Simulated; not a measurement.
**IrO: energy against volume**

Aim, for IrO: follow energy and moments against volume.

Method: DFT PBEsol, scalar-relativistic, plane waves, PAW.

2 further runs of the same task are left out: 2 set aside as unsound or not needed.

## Step 1: The structure to begin with

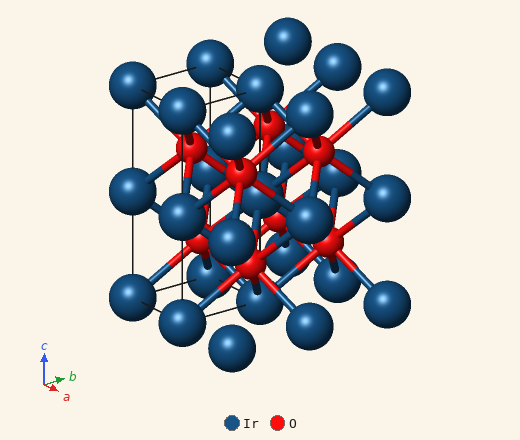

Start, viewed slightly off an axis; iridium blue, oxygen red. 2×2×1 cells are drawn. Atoms on the faces are drawn again on the opposite ones.

As a file:

```cif
data_structure
_symmetry_space_group_name_H-M 'P 1'
_symmetry_Int_Tables_number 1
_cell_length_a 3.1478
_cell_length_b 3.1478
_cell_length_c 5.3319
_cell_angle_alpha 90.000
_cell_angle_beta 90.000
_cell_angle_gamma 120.000
_cell_volume 45.76
loop_
_atom_site_label
_atom_site_type_symbol
_atom_site_fract_x
_atom_site_fract_y
_atom_site_fract_z
_atom_site_occupancy
Ir1 Ir 0.00000 0.00000 0.00000 1
Ir2 Ir 0.00000 0.00000 0.50000 1
O1 O 0.33333 0.66667 0.25000 1
O2 O 0.66667 0.33333 0.75000 1
```

This cell was relaxed beforehand with the same method: volume 11.44 Å³/atom, gap on the mesh none (metal).

This is a hypothetical structure, made by putting the elements on a prototype's sites.

## Step 2: V/V0 = 1.06, start: large parallel starting moments

Input file input.yaml:

```yaml
crystal:
  lattice:
    - [3.2095857488, 0.0, 0.0]
    - [-1.6047928744, 2.7795827941, 0.0]
    - [0.0, 0.0, 5.4364795367]
  atoms:
    - { symbol: Ir, position: [0.0, 0.0, 0.0], spin: 2.5 }
    - { symbol: Ir, position: [0.0, 0.0, 0.5], spin: 2.5 }
    - { symbol: O, position: [0.3333333333, 0.6666666667, 0.25] }
    - { symbol: O, position: [0.6666666667, 0.3333333333, 0.75] }
basis:
  ecutwfc: 420
kpoints:
  mp_grid: { grid: [18, 18, 8] }
hamiltonian:
  xc: pbesol
scf:
  occupations: { method: gaussian, width: 0.1 }
  lower_state_search: "off"
output:
  forces: true
  stress: true
  eigenvalues: true
  populations: true
magnetization:
  spin_polarized: true
```

The run is started by

```console
> dft run input.yaml --threads 1 --pin off --max-ram 2560MiB --backend cpu --events-out ev --progress --plain --runs-dir out
```

Output, cut to the lines that bear on the results:

```text
Warning: RAYON_NUM_THREADS=1 ignored (pool sized by the plan → 1); use --threads N
[...]
Pseudopotentials: kind: paw
Pseudopotential: Ir, paw, valence charge 17, recommended cutoff 420 eV (normal), Ir.paw
Pseudopotential: O, paw, valence charge 6, recommended cutoff 420 eV (normal), O.paw
Functional definition: PBEsol
[...]
Crystal: 4 atoms, lattice volume = 48.501 Å³
Basis set: ecut = 420 eV, 967 PW (Γ), exchange–correlation on 48×48×80 points (8 copies of the dense FFT grid, shifted against one another)
Bands: 31, of which v1, the nominal top of the filled ones, is band 23 counted from 1 (22 counted from 0)
Symmetry: 24 space group operations
Space group: P63/mmc (ITA 194), of the structure as read, at distance tolerance 3.6e-5 Å
Magnetic group: BNS 194.263 (UNI 1493), of the structure as read, at distance tolerance 3.6e-5 Å
k-points: 185 of 2592
[...]
Starting moments: Σ|m| = 5 μB on 2 of 4 sites
[...]
SCF iter   1: F=—  HF=-24713.107900 eV  |F-HF|=—  |Δ(HF+E_count)|=         —  Δρ=1.31e-1 (↑7.72e-2 ↓1.31e-1)  dr2=1.68e1  dr2_m=1.54e0  M=1.710 μB ∫|m|=1.714 μB  β_m=0.30  ethr=3.10e-3  ⟨swp⟩=5.3  Hψ=40921  notcnv=0
[...]
spin=Collinear: Kerker preconditioning applied to the charge; magnetization (m = ρ↑ − ρ↓) channel mixes plain (no charge-response kernel on spin).
[...]
spin-set hold released at iteration 2 (the charge has settled, or the pull on large starting moments outlasts its swing): the magnetisation degrees of freedom join the quasi-Newton model from the next iteration; the mixer history was flushed
[...]
SCF iter  13: F=-24711.233065 eV  HF=-24711.233065 eV  |F-HF|=3.64e-12  |Δ(HF+E_count)|=  7.64e-11  Δρ=1.57e-7 (↑8.87e-8 ↓1.57e-7)  dr2=1.16e-11  dr2_m=4.19e-12  M=0.000 μB ∫|m|=0.000 μB  ethr=1.00e-12  ⟨swp⟩=1.0  Hψ=26304  notcnv=0
WARN: the starting moments were not kept: the SCF closed with an absolute magnetisation of 4.5e-6 μB, where they sum to 5 μB in size (2 sites). That is at most 0.1 of that sum. Measured as dr2_m measures the in/out step, that magnetisation stands 3.6e-12 eV from none, at or under the [...]
SCF converged after 13 iterations
Magnetization: 0.0000 μB (23.0000 up, 23.0000 down)
Absolute magnetization: 0.0000 μB (∫|ρ↑−ρ↓|, with the PAW one-centre terms)
Spin contamination: 0.0000 ħ² per cell (⟨S²⟩ above its minimum at these occupations)
Per-site moments (μB) at R_I (Å): [(1.4242071582783738e-6, 0.9479444238490122), (1.4242071582990513e-6, 0.9479444238490125), (-3.0842666807390013e-7, 0.9479444238490125), (-3.0842666817158876e-7, 0.9479444238490122)]
Free energy (F): -24711.233065 eV
[...]
E sigma→0 (E₀):  -24711.222126 eV
Entropy (-TS):   -0.021878 eV (-5.470 meV/atom)
Fermi energy:    16.874677 eV
[...]
--- Forces (eV/Å), atoms counted from 1 ---
  atom   1  Ir     0.00000000    -0.00000000     0.00000000
  atom   2  Ir     0.00000000    -0.00000000    -0.00000000
  atom   3  O      0.00000000    -0.00000000     0.00000000
  atom   4  O      0.00000000     0.00000000     0.00000000
[...]
--- Stress (GPa, compression-positive) ---
      -11.152265      -0.000000       0.000000
       -0.000000     -11.152265       0.000000
        0.000000       0.000000     -15.908460
  P = ⅓ Tr σ = -12.7377 GPa (-127.377 kbar)
--- Band table (eV; the first three rows and the last of 370) ---
[...]
--- Löwdin populations: 4 sites ---
  site symbol       q [e]    m [muB]
     0     Ir     16.2575     0.0000
     1     Ir     16.2575     0.0000
     2      O      6.6397    -0.0000
     3      O      6.6397    -0.0000
  spilling = 0.004468 (of n_electrons = 46.000000)
```

It took 26 s on 1 thread of Intel Xeon Platinum 8488C (Sapphire Rapids), shared host; peak memory 0.65 GiB.

Read-out: -6177.8055 eV/atom at zero smearing, pressure -12.74 GPa and no gap on the mesh. The moments have vanished. The log warns that the starting moments were lost.

## Step 3: V/V0 = 1.12, start: large parallel starting moments

Changes to input.yaml since step 2:

```diff
@@ -2,5 +2,5 @@
   lattice:
-    - [3.2095857488, 0.0, 0.0]
-    - [-1.6047928744, 2.7795827941, 0.0]
-    - [0.0, 0.0, 5.4364795367]
+    - [3.2690359916, 0.0, 0.0]
+    - [-1.6345179958, 2.8310682146, 0.0]
+    - [0.0, 0.0, 5.537177899]
   atoms:
```

The run is started by

```console
> dft run input.yaml --threads 1 --pin off --max-ram 2560MiB --backend cpu --events-out ev --progress --plain --runs-dir out
```

Output, cut to the lines that bear on the results:

```text
Warning: RAYON_NUM_THREADS=1 ignored (pool sized by the plan → 1); use --threads N
[...]
[... 4 set-up lines as earlier in the session ...]
[...]
Crystal: 4 atoms, lattice volume = 51.246 Å³
Basis set: ecut = 420 eV, 1015 PW (Γ), exchange–correlation on 48×48×80 points (8 copies of the dense FFT grid, shifted against one another)
Bands: 31, of which v1, the nominal top of the filled ones, is band 23 counted from 1 (22 counted from 0)
[... 1 set-up line as earlier in the session ...]
Space group: P63/mmc (ITA 194), of the structure as read, at distance tolerance 3.7e-5 Å
Magnetic group: BNS 194.263 (UNI 1493), of the structure as read, at distance tolerance 3.7e-5 Å
k-points: 185 of 2592
[...]
Starting moments: Σ|m| = 5 μB on 2 of 4 sites
[...]
WARN: the starting moments were not kept: the SCF closed with an absolute magnetisation of 3.6e-6 μB, where they sum to 5 μB in size (2 sites). That is at most 0.1 of that sum. Measured as dr2_m measures the in/out step, that magnetisation stands 2.3e-12 eV from none, at or under the [...]
Per-site moments (μB) at R_I (Å): [(9.387541257079015e-7, 0.9655029284561847), (9.387541257318365e-7, 0.9655029284561847), (-4.910153398993786e-7, 0.9655029284561847), (-4.910153398632885e-7, 0.9655029284561847)]
Free energy (F): -24710.932898 eV
[...]
E sigma→0 (E₀):  -24710.921418 eV
Entropy (-TS):   -0.022959 eV (-5.740 meV/atom)
Fermi energy:    15.530737 eV
[...]
--- Forces (eV/Å), atoms counted from 1 ---
  atom   1  Ir     0.00000000     0.00000000    -0.00000000
  atom   2  Ir    -0.00000000     0.00000000     0.00000000
  atom   3  O     -0.00000000    -0.00000000     0.00000000
  atom   4  O      0.00000000     0.00000000     0.00000000
[...]
--- Stress (GPa, compression-positive) ---
      -19.083106       0.000000       0.000000
        0.000000     -19.083106       0.000000
        0.000000       0.000000     -27.145858
  P = ⅓ Tr σ = -21.7707 GPa (-217.707 kbar)
--- Band table (eV; the first three rows and the last of 370) ---
[...]
--- Löwdin populations: 4 sites ---
  site symbol       q [e]    m [muB]
     0     Ir     16.2591     0.0000
     1     Ir     16.2591     0.0000
     2      O      6.6405    -0.0000
     3      O      6.6405    -0.0000
  spilling = 0.004365 (of n_electrons = 46.000000)
```

It took 28 s on 1 thread of Intel Xeon Platinum 8488C (Sapphire Rapids), shared host; peak memory 0.66 GiB.

Result: -6177.7304 eV/atom at zero smearing, pressure -21.77 GPa and no gap on the mesh. The moments have vanished. The log warns that the starting moments were lost.

## Step 4: V/V0 = 1.2, start: large parallel starting moments

Changes to input.yaml since step 3:

```diff
@@ -2,5 +2,5 @@
   lattice:
-    - [3.2690359916, 0.0, 0.0]
-    - [-1.6345179958, 2.8310682146, 0.0]
-    - [0.0, 0.0, 5.537177899]
+    - [3.3450871982, 0.0, 0.0]
+    - [-1.6725435991, 2.8969304916, 0.0]
+    - [0.0, 0.0, 5.6659954042]
   atoms:
```

The run is started by

```console
> dft run input.yaml --threads 1 --pin off --max-ram 2560MiB --backend cpu --events-out ev --progress --plain --runs-dir out
```

Output, cut to the lines that bear on the results:

```text
Warning: RAYON_NUM_THREADS=1 ignored (pool sized by the plan → 1); use --threads N
[...]
[... 4 set-up lines as earlier in the session ...]
[...]
Crystal: 4 atoms, lattice volume = 54.906 Å³
Basis set: ecut = 420 eV, 1099 PW (Γ), exchange–correlation on 48×48×80 points (8 copies of the dense FFT grid, shifted against one another)
Bands: 31, of which v1, the nominal top of the filled ones, is band 23 counted from 1 (22 counted from 0)
[... 1 set-up line as earlier in the session ...]
Space group: P63/mmc (ITA 194), of the structure as read, at distance tolerance 3.8e-5 Å
Magnetic group: BNS 194.263 (UNI 1493), of the structure as read, at distance tolerance 3.8e-5 Å
k-points: 185 of 2592
[...]
Starting moments: Σ|m| = 5 μB on 2 of 4 sites
[...]
WARN: the starting moments were not kept: the SCF closed with an absolute magnetisation of 1.9e-5 μB, where they sum to 5 μB in size (2 sites). That is at most 0.1 of that sum. Measured as dr2_m measures the in/out step, that magnetisation stands 7.8e-11 eV from none, at or under the [...]
Per-site moments (μB) at R_I (Å): [(-7.568796045846518e-6, 0.9879644929470879), (-7.568796045821308e-6, 0.9879644929470879), (-2.943455122577806e-7, 0.9879644929470879), (-2.9434551228187103e-7, 0.9879644929470881)]
Free energy (F): -24710.337155 eV
[...]
E sigma→0 (E₀):  -24710.324611 eV
Entropy (-TS):   -0.025088 eV (-6.272 meV/atom)
Fermi energy:    13.952390 eV
[...]
--- Forces (eV/Å), atoms counted from 1 ---
  atom   1  Ir     0.00000000     0.00000000     0.00000000
  atom   2  Ir    -0.00000000     0.00000000     0.00000000
  atom   3  O     -0.00000000     0.00000000    -0.00000000
  atom   4  O      0.00000000    -0.00000000     0.00000000
[...]
--- Stress (GPa, compression-positive) ---
      -26.095264       0.000000       0.000000
        0.000000     -26.095264      -0.000000
        0.000000      -0.000000     -36.995761
  P = ⅓ Tr σ = -29.7288 GPa (-297.288 kbar)
--- Band table (eV; the first three rows and the last of 370) ---
[...]
--- Löwdin populations: 4 sites ---
  site symbol       q [e]    m [muB]
     0     Ir     16.2624    -0.0000
     1     Ir     16.2624    -0.0000
     2      O      6.6398    -0.0000
     3      O      6.6398    -0.0000
  spilling = 0.004254 (of n_electrons = 46.000000)
```

It took 29 s on 1 thread of Intel Xeon Platinum 8488C (Sapphire Rapids), shared host; peak memory 0.68 GiB.

Result: -6177.5812 eV/atom at zero smearing, pressure -29.73 GPa and no gap on the mesh. The moments have vanished. The log warns that the starting moments were lost.

## Step 5: V/V0 = 1.3, start: large parallel starting moments

Changes to input.yaml since step 4:

```diff
@@ -2,5 +2,5 @@
   lattice:
-    - [3.3450871982, 0.0, 0.0]
-    - [-1.6725435991, 2.8969304916, 0.0]
-    - [0.0, 0.0, 5.6659954042]
+    - [3.4355384385, 0.0, 0.0]
+    - [-1.7177692192, 2.9752635634, 0.0]
+    - [0.0, 0.0, 5.8192040594]
   atoms:
```

The run is started by

```console
> dft run input.yaml --threads 1 --pin off --max-ram 2560MiB --backend cpu --events-out ev --progress --plain --runs-dir out
```

Output, cut to the lines that bear on the results:

```text
Warning: RAYON_NUM_THREADS=1 ignored (pool sized by the plan → 1); use --threads N
[...]
[... 4 set-up lines as earlier in the session ...]
[...]
Crystal: 4 atoms, lattice volume = 59.482 Å³
Basis set: ecut = 420 eV, 1135 PW (Γ), exchange–correlation on 48×48×80 points (8 copies of the dense FFT grid, shifted against one another)
Bands: 31, of which v1, the nominal top of the filled ones, is band 23 counted from 1 (22 counted from 0)
[... 1 set-up line as earlier in the session ...]
Space group: P63/mmc (ITA 194), of the structure as read, at distance tolerance 3.9e-5 Å
Magnetic group: BNS 194.263 (UNI 1493), of the structure as read, at distance tolerance 3.9e-5 Å
k-points: 185 of 2592
[...]
Starting moments: Σ|m| = 5 μB on 2 of 4 sites
[...]
WARN: the starting moments were not kept: the SCF closed with an absolute magnetisation of 1.1e-5 μB, where they sum to 5 μB in size (2 sites). That is at most 0.1 of that sum. Measured as dr2_m measures the in/out step, that magnetisation stands 2.5e-11 eV from none, at or under the [...]
Per-site moments (μB) at R_I (Å): [(-4.494820521444357e-6, 1.0146790771668048), (-4.494820521499506e-6, 1.0146790771668048), (9.550198299505076e-8, 1.0146790771668048), (9.550198296136194e-8, 1.0146790771668048)]
Free energy (F): -24709.399876 eV
[...]
E sigma→0 (E₀):  -24709.385341 eV
Entropy (-TS):   -0.029069 eV (-7.267 meV/atom)
Fermi energy:    12.257724 eV
[...]
--- Forces (eV/Å), atoms counted from 1 ---
  atom   1  Ir     0.00000000    -0.00000000    -0.00000000
  atom   2  Ir     0.00000000    -0.00000000    -0.00000000
  atom   3  O      0.00000000    -0.00000000     0.00000000
  atom   4  O     -0.00000000     0.00000000     0.00000000
[...]
--- Stress (GPa, compression-positive) ---
      -30.994344       0.000000       0.000000
        0.000000     -30.994344       0.000000
        0.000000       0.000000     -43.796980
  P = ⅓ Tr σ = -35.2619 GPa (-352.619 kbar)
--- Band table (eV; the first three rows and the last of 370) ---
[...]
--- Löwdin populations: 4 sites ---
  site symbol       q [e]    m [muB]
     0     Ir     16.2680    -0.0000
     1     Ir     16.2680    -0.0000
     2      O      6.6367     0.0000
     3      O      6.6367     0.0000
  spilling = 0.004143 (of n_electrons = 46.000000)
```

Wall time 32 s (1 thread of Intel Xeon Platinum 8488C (Sapphire Rapids), shared host); peak memory 0.71 GiB.

This run gives -6177.3463 eV/atom at zero smearing, pressure -35.26 GPa and no gap on the mesh. The moments have vanished. The log warns that the starting moments were lost.

## Step 6: Summary: the volume

The cell is scaled evenly at fixed fractional positions; V0 is the volume of the base cell. Start: large parallel starting moments.

| V/V0 | energy above the lowest (meV/atom) | pressure (GPa) |
| --- | --- | --- |
| 1.06 | 0.00 | -12.7 |
| 1.12 | 75.2 | -21.8 |
| 1.20 | 224 | -29.7 |
| 1.30 | 459 | -35.3 |

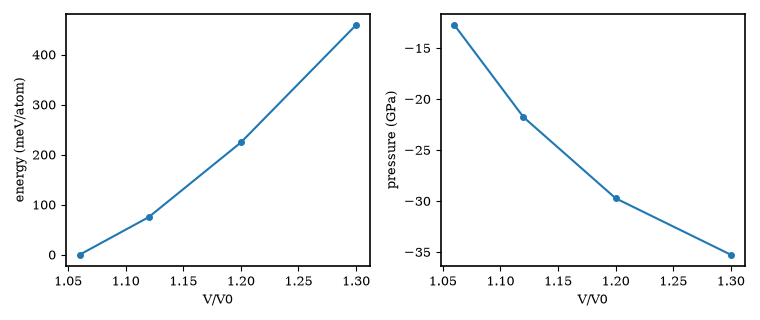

Energy above the lowest point and pressure against volume.

## Step 7: Results

| quantity | value |
| --- | --- |
| lowest point, start “large parallel starting moments” | V/V0 = 1.06 |

In words: For the start “large parallel starting moments” the lowest point lies at V/V0 = 1.06, the smallest volume tried; all points are expanded cells, and the minimum lies below them. From this start no run keeps a moment; that shows where this start leads, and other orders were not tried at these volumes. Spin-orbit coupling is left out for Ir.
